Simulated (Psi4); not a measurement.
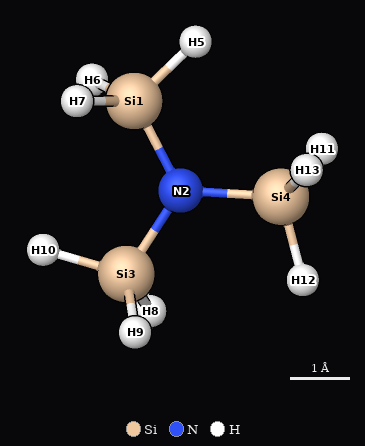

Fig. 1: The input geometry (ball-and-stick view, seen at a tilt; atoms are numbered from 1 in the order of the input).

## Property calculation, with input and output: Si$_{3}$NH$_{9}$

Si$_{3}$NH$_{9}$, computed with BP86/def2-SVP, RKS (Psi4 1.11).

The geometry comes from this level: PBE0-D4/def2-TZVP.

**The program's output**
```
Psi4 1.11 release

   => Loading Basis Set <=

    Name: DEF2-SVP
    Role: ORBITAL
    Keyword: BASIS

         ---------------------------------------------------------
                                   SCF
                              RKS Reference
                        1 Threads,   1525 MiB Core
         ---------------------------------------------------------

  ==> Geometry <==

    Molecular point group: c1
    Full point group: C1

    Geometry (in Angstrom), charge = 0, multiplicity = 1:

       Center              X                  Y                   Z               Mass
    ------------   -----------------  -----------------  -----------------  -----------------
         SI          -0.519320741260     1.440771174658    -0.815957847529    27.976926534650
         N           -0.000560741260    -0.000048825342     0.000242152471    14.003074004430
         SI           0.784989258740     0.112101174658     1.543472152471    27.976926534650
         SI          -0.265460741260    -1.552868825342    -0.727577847529    27.976926534650
         H           -1.147980741260     1.019311174658    -2.096817847529     1.007825032230
         H           -1.512620741260     2.195761174658    -0.007297847529     1.007825032230
         H            0.625979258740     2.343551174658    -1.105497847529     1.007825032230
         H            0.020299258740    -0.607638825342     2.596002152471     1.007825032230
         H            2.158249258740    -0.455788825342     1.496752152471     1.007825032230
         H            0.862889258740     1.555891174658     1.894092152471     1.007825032230
         H           -1.713650741260    -1.813488825342    -0.940397847529     1.007825032230
         H            0.285739258740    -2.575068825342     0.202342152471     1.007825032230
         H            0.423119258740    -1.661948825342    -2.040777847529     1.007825032230

  Running in c1 symmetry.

  Rotational constants: A =      0.10378  B =      0.10377  C =      0.05485 [cm^-1]
  Rotational constants: A =   3111.11122  B =   3110.82941  C =   1644.24848 [MHz]
  Nuclear repulsion =  292.486262553161453

  Charge       = 0
  Multiplicity = 1
  Electrons    = 58
  Nalpha       = 29
  Nbeta        = 29

  ==> Algorithm <==

  SCF Algorithm Type is DIRECT.
  DIIS enabled.
  MOM disabled.
  Fractional occupation disabled.
  Guess Type is SAD.
  Energy threshold   = 1.00e-06
  Density threshold  = 1.00e-06
  Integral threshold = 1.00e-08

  ==> Primary Basis <==

  Basis Set: DEF2-SVP
    Blend: DEF2-SVP
    Number of shells: 57
    Number of basis functions: 113
    Number of Cartesian functions: 117
    Spherical Harmonics?: true
    Max angular momentum: 2

  ==> DFT Potential <==

   => LibXC <=

    Version 7.1.2

   => Composite Functional: BP86 <=

    BP86 GGA Exchange-Correlation Functional

    Deriv               =              1
    GGA                 =           TRUE
    Meta                =          FALSE

    Exchange Hybrid     =          FALSE
    MP2 Hybrid          =          FALSE

   => Exchange Functionals <=

    1.0000     XC_GGA_X_B88

   => Correlation Functionals <=

    1.0000     XC_GGA_C_P86

   => LibXC Density Thresholds  <==

    XC_GGA_C_P86:  1.00E-15
    XC_GGA_X_B88:  1.00E-15

   => Molecular Quadrature <=

    Radial Scheme          =       TREUTLER
    Pruning Scheme         =           NONE
    Nuclear Scheme         =       TREUTLER

    Blocking Scheme        =         OCTREE
    BS radius alpha        =              1
    Pruning alpha          =              1
    Radial Points          =             99
    Spherical Points       =            590
    Total Points           =         712119
    Total Blocks           =           4953
    Max Points             =            256
    Max Functions          =            111
    Weights Tolerance      =       1.00E-15

   => Loading Basis Set <=

    Name: (DEF2-SVP AUX)
    Role: JKFIT
    Keyword: DF_BASIS_SCF

  Starting with a DF guess...

  ==> Integral Setup <==

  DFHelper Memory: AOs need 0.059 GiB; user supplied 0.059 GiB.
  SCF_SUBTYPE=INCORE selected. In-core MEM_DF algorithm will be used.
  Using in-core AOs.

  ==> MemDFJK: Density-Fitted J/K Matrices <==

    J tasked:                   Yes
    K tasked:                    No
    wK tasked:                   No
    Memory [MiB]:                60
    Algorithm:                 Core
    Schwarz Cutoff:           1E-08
    Mask sparsity (%):      10.1183
    Fitting Condition:        1E-10

   => Auxiliary Basis Set <=

  Basis Set: (DEF2-SVP AUX)
    Blend: DEF2-UNIVERSAL-JKFIT
    Number of shells: 193
    Number of basis functions: 623
    Number of Cartesian functions: 738
    Spherical Harmonics?: true
    Max angular momentum: 4

  Cached 50.0% of DFT collocation blocks in 0.852 [GiB].

  Minimum eigenvalue in the overlap matrix is 8.5899889102E-03.
  Reciprocal condition number of the overlap matrix is 1.6038858522E-03.
    Using symmetric orthogonalization.

  ==> Pre-Iterations <==

  SCF Guess: Superposition of Atomic Densities via on-the-fly atomic UHF (no occupation information).

   -------------------------
    Irrep   Nso     Nmo
   -------------------------
     A        113     113
   -------------------------
    Total     113     113
   -------------------------

  ==> Iterations <==

                           Total Energy        Delta E     RMS |[F,P]|

   @DF-RKS iter SAD:  -928.04853187158278   -9.28049e+02   0.00000e+00
   @DF-RKS iter   1:  -928.06110739174142   -1.25755e-02   7.66165e-03 DIIS/ADIIS
   @DF-RKS iter   2:  -926.60588284359415    1.45522e+00   1.53693e-02 DIIS/ADIIS
   @DF-RKS iter   3:  -928.42504366104208   -1.81916e+00   1.15200e-03 DIIS/ADIIS
   @DF-RKS iter   4:  -928.43643782320487   -1.13942e-02   3.26237e-04 DIIS/ADIIS
   @DF-RKS iter   5:  -928.43748652623026   -1.04870e-03   4.25216e-05 DIIS
   @DF-RKS iter   6:  -928.43750377323158   -1.72470e-05   1.22046e-05 DIIS
   @DF-RKS iter   7:  -928.43750509534925   -1.32212e-06   1.38987e-06 DIIS
   @DF-RKS iter   8:  -928.43750511613655   -2.07873e-08   9.50650e-08 DIIS

  DF guess converged.

  ==> DirectJK: Integral-Direct J/K Matrices <==

    J tasked:                  Yes
    K tasked:                   No
    wK tasked:                  No
    Integrals threads:           1
    Screening Type:           CSAM
    Screening Cutoff:        1E-08
    Incremental Fock:           No

   @RKS iter   9:  -928.43734225013418   -9.28437e+02   1.24319e-06 DIIS
   @RKS iter  10:  -928.43734226074014   -1.06060e-08   3.07959e-07 DIIS
  Energy and wave function converged.

  ==> Post-Iterations <==

   Electrons on quadrature grid:
      Ntotal   =   58.0000061418 ; deviation = 6.142e-06

    Orbital Energies [Eh]
    ---------------------

    Doubly Occupied:

       1A    -65.470409     2A    -65.470403     3A    -65.470373
       4A    -13.998727     5A     -5.081910     6A     -5.081904
       7A     -5.081870     8A     -3.497413     9A     -3.497399
      10A     -3.497393    11A     -3.495908    12A     -3.495902
      13A     -3.495873    14A     -3.495303    15A     -3.495298
      16A     -3.495292    17A     -0.767222    18A     -0.512295
      19A     -0.512288    20A     -0.451933    21A     -0.369488
      22A     -0.369481    23A     -0.355614    24A     -0.311551
      25A     -0.311526    26A     -0.308304    27A     -0.308293
      28A     -0.299628    29A     -0.233510

    Virtual:

      30A     -0.035540    31A      0.023573    32A      0.023606
      33A      0.026898    34A      0.026924    35A      0.029079
      36A      0.041354    37A      0.041362    38A      0.054647
      39A      0.085870    40A      0.095805    41A      0.095828
      42A      0.212158    43A      0.224284    44A      0.224312
      45A      0.250315    46A      0.266595    47A      0.266611
      48A      0.295887    49A      0.295900    50A      0.313821
      51A      0.338234    52A      0.338255    53A      0.368842
      54A      0.368849    55A      0.413270    56A      0.415412
      57A      0.436147    58A      0.504118    59A      0.504140
      60A      0.512382    61A      0.512398    62A      0.520202
      63A      0.531012    64A      0.569699    65A      0.569724
      66A      0.587265    67A      0.587290    68A      0.611275
      69A      0.815068    70A      0.831538    71A      0.840664
      72A      0.840715    73A      0.846996    74A      0.847037
      75A      0.874677    76A      0.880543    77A      0.880574
      78A      0.947893    79A      0.959072    80A      1.145044
      81A      1.145085    82A      1.305511    83A      1.306036
      84A      1.306051    85A      1.408288    86A      1.408313
      87A      1.417285    88A      1.531200    89A      1.543783
      90A      1.543836    91A      1.620800    92A      1.620858
      93A      1.627538    94A      1.637107    95A      1.637160
      96A      1.654813    97A      1.687281    98A      1.717169
      99A      1.717224   100A      1.917461   101A      1.917488
     102A      1.920028   103A      2.072247   104A      2.072291
     105A      2.098763   106A      2.121364   107A      2.121403
     108A      2.129258   109A      2.247655   110A      2.247677
     111A      2.495197   112A      2.561231   113A      2.561273

    Final Occupation by Irrep:
              A
    DOCC [    29 ]
    NA   [    29 ]
    NB   [    29 ]

  @RKS Final Energy:  -928.43734226074014

   => Energetics <=

    Nuclear Repulsion Energy =            292.4862625531614526
    One-Electron Energy =               -1865.3626100754192976
    Two-Electron Energy =                 717.5585843333697085
    DFT Exchange-Correlation Energy =     -73.1195790718519731
    Empirical Dispersion Energy =           0.0000000000000000
    VV10 Nonlocal Energy =                  0.0000000000000000
    Total Energy =                       -928.4373422607401380

Computation Completed

Properties will be evaluated at   0.000000,   0.000000,   0.000000 [a0]

Properties computed using the SCF density matrix

 Multipole Moments:

 ------------------------------------------------------------------------------------
     Multipole            Electronic (a.u.)      Nuclear  (a.u.)        Total (a.u.)
 ------------------------------------------------------------------------------------

 L = 1.  Multiply by 2.5417464519 to convert [e a0] to [Debye]
 Dipole X            :         -0.0016492            0.0019030            0.0002537
 Dipole Y            :         -0.0006496            0.0005445           -0.0001051
 Dipole Z            :          0.0017353           -0.0015026            0.0002327
 Magnitude           :                                                    0.0003600

 ------------------------------------------------------------------------------------

	total time  =         32 seconds =       0.53 minutes

Properties will be evaluated at   0.000000,   0.000000,   0.000000 [a0]

Properties computed using the BP86 density matrix

 Multipole Moments:

 ------------------------------------------------------------------------------------
     Multipole            Electronic (a.u.)      Nuclear  (a.u.)        Total (a.u.)
 ------------------------------------------------------------------------------------

 L = 1.  Multiply by 2.5417464519 to convert [e a0] to [Debye]
 Dipole X            :         -0.0016492            0.0019030            0.0002537
 Dipole Y            :         -0.0006496            0.0005445           -0.0001051
 Dipole Z            :          0.0017353           -0.0015026            0.0002327
 Magnitude           :                                                    0.0003600

 L = 2.  Multiply by 1.3450342976 to convert [e a0^2] to [Debye ang]
 Quadrupole XX       :       -131.5742598           92.8021225          -38.7721373
 Quadrupole XY       :         15.9573171          -16.0028697           -0.0455526
 Quadrupole XZ       :       -117.6904580          118.0178513            0.3273933
 Quadrupole YY       :       -359.6355706          321.5001565          -38.1354141
 Quadrupole YZ       :         -8.1942592            8.2161571            0.0218979
 Quadrupole ZZ       :       -300.2756837          261.9749245          -38.3007592
 Traceless XX        :        132.2542449         -132.6236120           -0.3693671
 Traceless YY        :        -95.8070659           96.0744220            0.2673561
 Traceless ZZ        :        -36.4471790           36.5491900            0.1020110

 ------------------------------------------------------------------------------------
  Mulliken Charges: (a.u.)
   Center  Symbol    Alpha    Beta     Spin     Total
       1    SI     6.79030  6.79030  0.00000  0.41940
       2     N     3.81634  3.81634  0.00000 -0.63267
       3    SI     6.79031  6.79031  0.00000  0.41939
       4    SI     6.79030  6.79030  0.00000  0.41940
       5     H     0.53689  0.53689  0.00000 -0.07379
       6     H     0.53367  0.53367  0.00000 -0.06735
       7     H     0.53368  0.53368  0.00000 -0.06736
       8     H     0.53368  0.53368  0.00000 -0.06735
       9     H     0.53368  0.53368  0.00000 -0.06735
      10     H     0.53690  0.53690  0.00000 -0.07379
      11     H     0.53369  0.53369  0.00000 -0.06737
      12     H     0.53689  0.53689  0.00000 -0.07378
      13     H     0.53368  0.53368  0.00000 -0.06737

   Total alpha = 29.00000, Total beta = 29.00000, Total charge =  0.00000

  Lowdin Charges: (a.u.)
   Center  Symbol    Alpha    Beta     Spin     Total
       1    SI     6.78364  6.78364  0.00000  0.43273
       2     N     3.73327  3.73327  0.00000 -0.46653
       3    SI     6.78364  6.78364  0.00000  0.43271
       4    SI     6.78364  6.78364  0.00000  0.43271
       5     H     0.54482  0.54482  0.00000 -0.08963
       6     H     0.54689  0.54689  0.00000 -0.09378
       7     H     0.54690  0.54690  0.00000 -0.09379
       8     H     0.54689  0.54689  0.00000 -0.09377
       9     H     0.54690  0.54690  0.00000 -0.09379
      10     H     0.54482  0.54482  0.00000 -0.08963
      11     H     0.54691  0.54691  0.00000 -0.09381
      12     H     0.54481  0.54481  0.00000 -0.08962
      13     H     0.54690  0.54690  0.00000 -0.09379

  Total alpha = 29.00000, Total beta = 29.00000, Total charge =  0.00000
```

**Standard output**
```
total energy -928.43734226 hartree = -25264.06690 eV
```

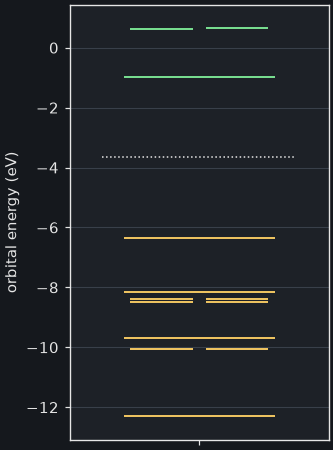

Fig. 2: Orbital energies near the frontier; the dotted line parts filled from empty levels, and levels within 0.02 eV of each other stand side by side. Highest filled −6.35 eV, lowest empty −0.97 eV, 5.38 eV apart.

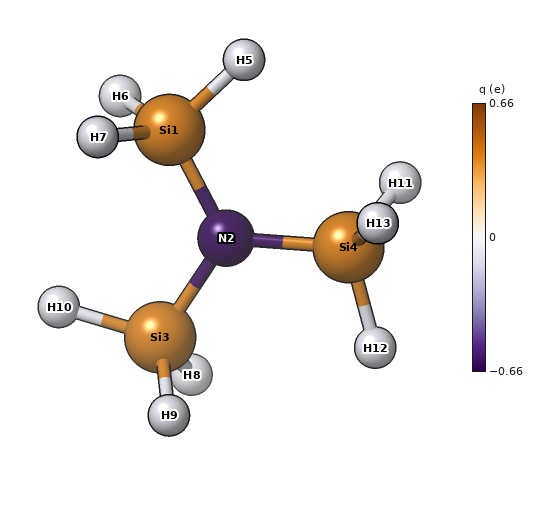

Fig. 3: Mulliken charges, as the colour of each atom (ball-and-stick view, seen at a tilt; atoms are numbered from 1 in the order of the input; Mulliken charges depend strongly on the basis). By element: Si +0.42, N −0.63 and H −0.07 e.

This output came from the following input.

**Input file (h9nsi3.py)**
```python
import psi4

psi4.set_memory('1600 MB')
psi4.set_num_threads(1)
psi4.set_output_file('h9nsi3.out', False)

m = psi4.geometry("""
0 1
Si    -0.519450     1.440730    -0.815850
N     -0.000690    -0.000090     0.000350
Si     0.784860     0.112060     1.543580
Si    -0.265590    -1.552910    -0.727470
H     -1.148110     1.019270    -2.096710
H     -1.512750     2.195720    -0.007190
H      0.625850     2.343510    -1.105390
H      0.020170    -0.607680     2.596110
H      2.158120    -0.455830     1.496860
H      0.862760     1.555850     1.894200
H     -1.713780    -1.813530    -0.940290
H      0.285610    -2.575110     0.202450
H      0.422990    -1.661990    -2.040670
symmetry c1
""")

options = {'puream': True, 'scf_type': 'direct', 'dft_radial_points': 99, 'dft_spherical_points': 590, 'ints_tolerance': 1e-08, 'maxiter': 60}
psi4.set_options(options)

e_tot, wfn = psi4.energy('bp86/def2-SVP', return_wfn=True)
psi4.oeprop(wfn, 'DIPOLE', 'QUADRUPOLE', 'MULLIKEN_CHARGES', 'LOWDIN_CHARGES', title='BP86')
print(f'total energy {e_tot:.8f} hartree = {e_tot * 27.211386:.5f} eV')
```

Run as:
```bash
python h9nsi3.py
```

**Key numbers**

| quantity | value |
| --- | --- |
| outcome | converged |
| total energy | −928.437342 hartree |
| basis functions | 113 |
| HOMO | −6.35 eV |
| LUMO | −0.97 eV |
| dipole moment | 0.00 D |
| hardware | 1 thread of Intel Xeon @ 2.50GHz (Skylake/Cascade Lake), 16 GiB of memory available, shared host |
| wall time | 34 s |
| peak memory | 1.2 GiB |
